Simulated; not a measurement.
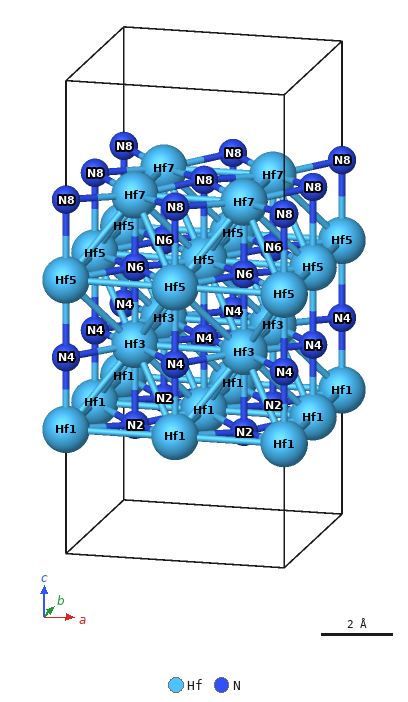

*The input geometry (ball-and-stick view of the 2 × 2 repeat of the cell, with the vacuum cut short, seen slightly off an axis; atoms are numbered from 1 in the order of the input).*

Near neighbours in the crystal (not all of them lie inside the picture): Hf has 8 Hf at 3.17 to 3.22 Å and 5 N at 2.12 to 2.28 Å; N has 5 Hf at 2.28 to 2.36 Å; Hf has 12 Hf at 3.16 to 3.22 Å and 6 N at 2.28 to 2.36 Å; N has 6 Hf at 2.12 to 2.28 Å.

## Single-point calculation, with input and output: HfN

System: HfN (slab, 8 atoms in the cell).
Method: DFT, PBE, PAW with the program's default frozen-core files, scalar-relativistic, no spin polarisation.

It belongs to a series of runs on one base structure; here: no images along the normal, PAW files. Figures and captions count atoms from 1; the log counts them from 0 in places.

The input:
```yaml
crystal:
  lattice:
    - [3.2159806214, 0.0, 0.0]
    - [0.0, 3.2159806214, 0.0]
    - [0.0, 0.0, 22.8221]
  atoms:
    - { symbol: Hf, position: [0.0, 0.0, 0.3553458591] }
    - { symbol: "N", position: [0.5, 0.5, 0.3486195317] }
    - { symbol: Hf, position: [0.5, 0.5, 0.4520800044] }
    - { symbol: "N", position: [0.0, 0.0, 0.4482307234] }
    - { symbol: Hf, position: [0.0, 0.0, 0.5479199948] }
    - { symbol: "N", position: [0.5, 0.5, 0.5517692755] }
    - { symbol: Hf, position: [0.5, 0.5, 0.64465414] }
    - { symbol: "N", position: [0.0, 0.0, 0.6513804699] }
  periodic: [true, true, false]
kpoints:
  mp_grid: { grid: [11, 11, 1] }
scf:
  occupations: { method: fermi_dirac, width: 0.08 }
hamiltonian:
  xc: pbe
  pseudopotentials: { kind: paw }
output:
  forces: true
  stress: true
  eigenvalues: true
```

Launched with:
```bash
dft run input.yaml --threads 3 --pin off --max-ram 8192MiB --backend cpu --events-out ev --progress --plain --runs-dir out
```

What the program printed:
```
Warning: crystal.periodic: the lattice vector that does not repeat stood 0.000° off the slab's normal, 22.822 Å along it as the deck builds it. The run solves the slab on a vector along the normal, 37.619 Å long, with every atom where it was (on the deck's vector they left 15.91 Å outside them, and the widest stretch free of ions among them is 2.19 Å). A fractional position that the run reports is one of the run's cell, which starts as this one, and not of the deck's: it goes into a deck with that cell's vectors. The slab on that cell runs as it stands in a deck that lists each atom with its symbol and moment, types crystal.periodic and leaves out crystal.checkpoint, crystal.saddle_side, crystal.structure_sha256, crystal.space_group, crystal.setting, crystal.reduce_to_primitive, crystal.supercell, crystal.defects and each atom's wyckoff. Where those keys changed the vectors of the plane, lay the indices of each lattice_plane and lattice_line anew on these rows. Along the normal they count this vector already. An outside_sphere can name other atoms there (type this run's as sites). In the order of the run's atom list the slab is: crystal.lattice: [[3.2159806214, 0.0, 0.0], [0.0, 3.2159806214, 0.0], [0.0, 0.0, 37.619280815388436]]; position: [0.0, 0.0, 0.2155739970352852]; position: [0.5, 0.5, 0.21149340556122528]; position: [0.5, 0.5, 0.27425870045332784]; position: [0.0, 0.0, 0.27192349696176704]; position: [0.0, 0.0, 0.33240095616633764]; position: [0.5, 0.5, 0.3347361594759005]; position: [0.5, 0.5, 0.3910856595237142]; position: [0.0, 0.0, 0.39516625251442333];
crystal.periodic: the lattice vector that does not repeat stood 0.000° off the slab's normal, 22.822 Å along it as the deck builds it. The run solves the slab on a vector along the normal, 37.619 Å long, with every atom where it was (on the deck's vector they left 15.91 Å outside them, and the widest stretch free of ions among them is 2.19 Å). A fractional position that the run reports is one of the run's cell, which starts as this one, and not of the deck's: it goes into a deck with that cell's vectors. The slab on that cell runs as it stands in a deck that lists each atom with its symbol and moment, types crystal.periodic and leaves out crystal.checkpoint, crystal.saddle_side, crystal.structure_sha256, crystal.space_group, crystal.setting, crystal.reduce_to_primitive, crystal.supercell, crystal.defects and each atom's wyckoff. Where those keys changed the vectors of the plane, lay the indices of each lattice_plane and lattice_line anew on these rows. Along the normal they count this vector already. An outside_sphere can name other atoms there (type this run's as sites). In the order of the run's atom list the slab is: crystal.lattice: [[3.2159806214, 0.0, 0.0], [0.0, 3.2159806214, 0.0], [0.0, 0.0, 37.619280815388436]]; position: [0.0, 0.0, 0.2155739970352852]; position: [0.5, 0.5, 0.21149340556122528]; position: [0.5, 0.5, 0.27425870045332784]; position: [0.0, 0.0, 0.27192349696176704]; position: [0.0, 0.0, 0.33240095616633764]; position: [0.5, 0.5, 0.3347361594759005]; position: [0.5, 0.5, 0.3910856595237142]; position: [0.0, 0.0, 0.39516625251442333];
Engine: dft, x86_64-unknown-linux-gnu
Pseudopotentials: kind: paw
Pseudopotential: Hf, paw, valence charge 26, recommended cutoff 420 eV (normal), Hf.paw
Pseudopotential: N, paw, valence charge 5, recommended cutoff 420 eV (normal), N.paw
Functional definition: PBE
  parameter kappa = 0.804
  parameter beta = 0.06672455060314922
  exchange = pbe_x(kappa = kappa, mu = beta*pi^2/3)
  correlation = pbe_c(beta = beta)
Crystal: 8 atoms, lattice volume = 389.079 Å³
Basis set: ecut = 420 eV, 7605 PW (Γ), exchange–correlation on 48×48×512 points (8 copies of the dense FFT grid, shifted against one another)
Bands: 75, of which v1, the nominal top of the filled ones, is band 62 counted from 1 (61 counted from 0)
Symmetry: 16 space group operations
Space group: P4/nmm (ITA 129), of the structure as read, at distance tolerance 7.3e-5 Å
k-points: 21 of 121
Non-local potential: Hf, projectors of the file, l = 0: 3, l = 1: 2, l = 2: 2, l = 3: 3
Non-local potential: N, projectors of the file, l = 0: 2, l = 1: 2, l = 2: 1
PAW form: soft (Blöchl's): semilocal exchange-correlation on the pseudo side does not see the compensation charge
PAW one-centre angular grid: Hf, 590 points (default); XC on 64 Gauss nodes
PAW one-centre angular grid: N, 110 points (default); XC on 64 Gauss nodes
Initial density: superposition of atomic densities (neutral atoms: chi_scale 0, normalization atom), corrected by the library's trained network
Initial wavefunctions: pseudopotential atomic-orbital guess
Functional: x = pbe(κ = 0.804, μ = 0.2195149727645171), c = pbe(β = 0.06672455060314922)
SCF iter   1: F=—  HF=-64432.857880 eV  |F-HF|=—  |Δ(HF+E_count)|=         —  Δρ=2.87e-3  dr2=1.05e-1  ethr=1.77e-3  ⟨swp⟩=10.0  Hψ=9415  notcnv=0  defer=18
preconditioner: auto → LDOS  [metal: Δε(μ)=0.077 eV  Ē_g=17.592 eV  σ=0.080 eV  W_gap=0.23  n_scr=78 (ndim 8)  ℏωp=20.3 eV  f_vac=0.724  D(μ)=2.98/eV (n_scr^D=14)  β→1.0]
SCF iter   2: F=—  HF=-64432.850509 eV  |F-HF|=—  |Δ(HF+E_count)|=   7.37e-3  Δρ=2.81e-3  dr2=3.77e-2  ethr=8.46e-5  ⟨swp⟩=3.7  Hψ=4208  notcnv=0  defer=52
SCF iter   3: F=—  HF=-64432.843457 eV  |F-HF|=—  |Δ(HF+E_count)|=   7.05e-3  Δρ=7.16e-4  dr2=7.01e-3  ethr=3.04e-5  ⟨swp⟩=3.3  Hψ=3748  notcnv=0  defer=52
SCF iter   4: F=—  HF=-64432.842396 eV  |F-HF|=—  |Δ(HF+E_count)|=   1.06e-3  Δρ=2.62e-4  dr2=6.27e-4  ethr=5.65e-6  ⟨swp⟩=3.2  Hψ=3456  notcnv=0  defer=52
SCF iter   5: F=—  HF=-64432.842275 eV  |F-HF|=—  |Δ(HF+E_count)|=   1.21e-4  Δρ=8.35e-5  dr2=4.24e-5  ethr=5.05e-7  ⟨swp⟩=3.6  Hψ=3947  notcnv=0  defer=52
SCF iter   6: F=—  HF=-64432.842161 eV  |F-HF|=—  |Δ(HF+E_count)|=   1.14e-4  Δρ=3.30e-5  dr2=1.22e-5  ethr=3.42e-8  ⟨swp⟩=2.9  Hψ=3581  notcnv=0  defer=52
SCF iter   7: F=—  HF=-64432.842162 eV  |F-HF|=—  |Δ(HF+E_count)|=   1.20e-6  Δρ=9.59e-6  dr2=1.20e-6  ethr=9.82e-9  ⟨swp⟩=3.7  Hψ=3631  notcnv=0  defer=52
SCF iter   8: F=-64432.842162 eV  HF=-64432.842162 eV  |F-HF|=2.73e-8  |Δ(HF+E_count)|=   5.75e-7  Δρ=3.01e-6  dr2=8.66e-8  ethr=8.06e-11  ⟨swp⟩=19.6  Hψ=13066  notcnv=0
SCF 1 converged in 8 iterations: F = -64432.842162 eV  dr2 = 8.66e-8
  greatest PAW one-centre occupation: 0.998 electrons in one spin orbital (limit 2), on the Hf atom at site 6 (counted from 0), in its partial waves of l = 0
```

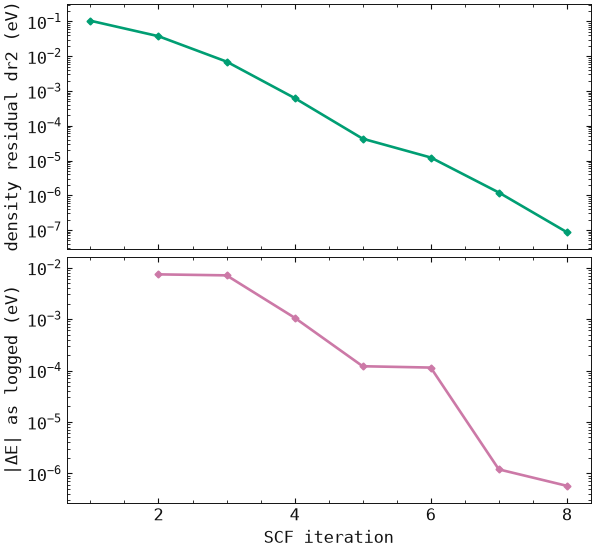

*Convergence of the self-consistent field: density residual dr2 and size of the energy change against the SCF iteration.*

The residual falls at every step.

```
SCF converged after 8 iterations
Free energy (F): -64432.842162 eV
Harris-Foulkes:  -64432.842162 eV  (|F-HF|=2.73e-8)
Internal energy: -64432.772531 eV  (E = F + TS)
E sigma→0 (E₀):  -64432.807347 eV
Entropy (-TS):   -0.069631 eV (-8.704 meV/atom)
Fermi energy:    -2.322590 eV
--- Per-component energies (eV) ---
  E_band       = -2523.852268
  E_kinetic    = 2215.538434
  E_local      = -895389.964619  (includes V_loc(G=0)·N_el)
  E_nonlocal   = -4794.985114
  E_hartree    = 445598.430520
  E_xc         = -1442.056560
  E_vxc        = -1373.145749  (∫ρ·V_xc dr)
  E_paw        = -28216.692067  (= ΣΔE_a)
  E_vpaw       = 5621.821734  (= ΣTr[D̂ρ^β])
  E_aug_tail   = 0.000381  (compensation charges beyond the density's cutoff)
  E_ewald      = 417596.956493
  E_smearing   = -0.069631  (= −TS)
  E_closure    = 0.000000  (closes the sum)
  Σ components = -64432.842162   (vs F -64432.842162, Δ=0.00e0)
--- Forces (eV/Å), atoms counted from 1 ---
  atom   1  Hf     0.00000000     0.00000000     0.00081862
  atom   2  N      0.00000000     0.00000000    -0.00015545
  atom   3  Hf     0.00000000     0.00000000    -0.00053915
  atom   4  N      0.00000000     0.00000000     0.00004853
  atom   5  Hf    -0.00000000     0.00000000     0.00053915
  atom   6  N      0.00000000     0.00000000    -0.00004853
  atom   7  Hf     0.00000000     0.00000000    -0.00081862
  atom   8  N      0.00000000     0.00000000     0.00015545
  max |Σ_I F_I| component: 0.00e0 eV/Å
--- 2D stress c σ (N/m, compression-positive) ---
       -7.359024       0.000000       0.000000
        0.000000      -7.359024       0.000000
        0.000000       0.000000       0.000000
  P = ½ c Tr σ = -7.3590 N/m
--- Band table (eV; the first three rows and the last of 21) ---
  k-point 0: bands = ["-65.3252", "-65.3250", "-65.0310", "-64.9840", "-34.3831", "-34.3492", "-33.9294", "-33.8582", "-33.8582", "-33.8290", "-33.8290", "-33.6700", "-33.6700", "-33.5528", "-33.5198", "-33.5198", "-19.5590", "-18.9707", "-18.1528", "-18.0447", "-15.3028", "-15.2937", "-15.2736", "-15.2736", "-15.2732", "-15.2732", "-15.2522", "-15.2522", "-15.2239", "-15.2238", "-15.1991", "-15.1991", "-15.1991", "-15.1991", "-14.9893", "-14.9893", "-14.9636", "-14.9636", "-14.9541", "-14.9467", "-14.9233", "-14.9038", "-14.9015", "-14.9015", "-14.8994", "-14.8825", "-14.8817", "-14.8817", "-8.7017", "-8.3431", "-6.8876", "-6.5527", "-6.2779", "-6.2779", "-6.2688", "-6.2688", "-5.9574", "-5.1163", "-5.1163", "-5.0657", "-5.0111", "-5.0111", "-3.9159", "-2.8862", "-2.3716", "-2.2655", "-2.2655", "-1.6680", "-0.5694 (-0.5696°)", "-0.3684 (-0.3684°)", "-0.2430 (-0.2430°)", "-0.2430 (-0.2430°)", "-0.1549 (-0.2043°)", "0.0326", "0.2547"]
  k-point 1: bands = ["-65.3237", "-65.3234", "-65.0287", "-64.9835", "-34.3740", "-34.3533", "-33.9844", "-33.8930", "-33.8494", "-33.8227", "-33.8195", "-33.7276", "-33.6656", "-33.5509", "-33.5312", "-33.5200", "-19.4474", "-18.8818", "-18.0589", "-17.9529", "-15.3008", "-15.2917", "-15.2722", "-15.2718", "-15.2699", "-15.2696", "-15.2508", "-15.2508", "-15.2245", "-15.2244", "-15.2004", "-15.2004", "-15.1962", "-15.1962", "-14.9863", "-14.9843", "-14.9626", "-14.9592", "-14.9510", "-14.9441", "-14.9239", "-14.9034", "-14.9027", "-14.9006", "-14.8974", "-14.8851", "-14.8826", "-14.8813", "-8.7792", "-8.4144", "-7.0869", "-7.0469", "-6.6582", "-6.5331", "-6.5266", "-6.5243", "-5.8867", "-5.7441", "-5.4220", "-5.3383", "-5.0637", "-4.3561", "-3.4250", "-2.5280", "-2.3591", "-2.2719", "-2.1856", "-1.4845 (-1.4846°)", "-0.5730 (-0.5730°)", "-0.4183 (-0.4183°)", "-0.0521 (-0.0975°)", "0.1694 (0.0492°)", "0.2072", "0.3612", "0.6981"]
  k-point 2: bands = ["-65.3195", "-65.3193", "-65.0222", "-64.9826", "-34.3696", "-34.3519", "-34.0999", "-33.9896", "-33.8424", "-33.8296", "-33.8256", "-33.8057", "-33.6532", "-33.6105", "-33.5215", "-33.5161", "-19.1397", "-18.6403", "-17.8010", "-17.7022", "-15.2950", "-15.2866", "-15.2690", "-15.2687", "-15.2611", "-15.2610", "-15.2469", "-15.2469", "-15.2263", "-15.2262", "-15.1982", "-15.1982", "-15.1876", "-15.1876", "-14.9754", "-14.9702", "-14.9586", "-14.9470", "-14.9442", "-14.9359", "-14.9252", "-14.9063", "-14.9036", "-14.8944", "-14.8940", "-14.8903", "-14.8829", "-14.8803", "-9.0828", "-8.7303", "-7.9495", "-7.6967", "-7.1348", "-7.1008", "-7.0411", "-6.8570", "-6.6370", "-6.6239", "-6.0880", "-6.0374", "-4.0782", "-3.3823", "-2.7455", "-2.2290", "-2.0793", "-1.9382", "-1.7022", "-1.1211 (-1.1212°)", "-0.4770 (-0.4770°)", "-0.2704 (-0.2704°)", "0.2838 (0.2432°)", "0.5135 (0.4008°)", "1.1821", "1.3096", "1.3168"]
  k-point 20: bands = ["-65.2887", "-65.2887", "-64.9728", "-64.9719", "-34.2895", "-34.2789", "-34.2298", "-34.2045", "-34.1975", "-34.1906", "-34.0251", "-34.0157", "-33.8232", "-33.8136", "-33.7285", "-33.7190", "-18.6715", "-18.6608", "-17.5667", "-17.5644", "-15.2892", "-15.2889", "-15.2879", "-15.2876", "-15.2612", "-15.2608", "-15.2484", "-15.2481", "-15.2173", "-15.2173", "-15.1789", "-15.1789", "-15.1748", "-15.1748", "-14.9430", "-14.9417", "-14.9386", "-14.9371", "-14.9357", "-14.9351", "-14.9260", "-14.9228", "-14.9195", "-14.9158", "-14.8890", "-14.8881", "-14.8780", "-14.8774", "-8.2324", "-8.1297", "-7.9233", "-7.9102", "-7.8508", "-7.6171", "-6.8064", "-6.7496", "-6.5087", "-6.2906", "-5.9589", "-5.7079", "-5.2845", "-4.9690", "-2.5798", "-2.5420", "-0.2869", "-0.2790", "0.8132", "0.8648", "2.1646", "2.2350", "2.2727", "2.6507", "2.8158", "2.9118", "2.9144"]
  ° read free of the cell's end (the report's vacuum.weakly_bound_levels)
```

Summary:

```tsv
quantity	value
outcome	converged
electrons treated	124
free energy	−64432.8422 eV
Fermi energy	−2.323 eV
largest force (length of the vector)	0.001 eV/Å
hardware	3 threads of Intel Xeon @ 2.90GHz (Ice Lake), 64 GiB of memory available, shared host
wall time	13 s (CPU time 36 s)
peak memory	1.1 GiB
```

Notes:

Spin–orbit coupling is left out, which matters for Hf.
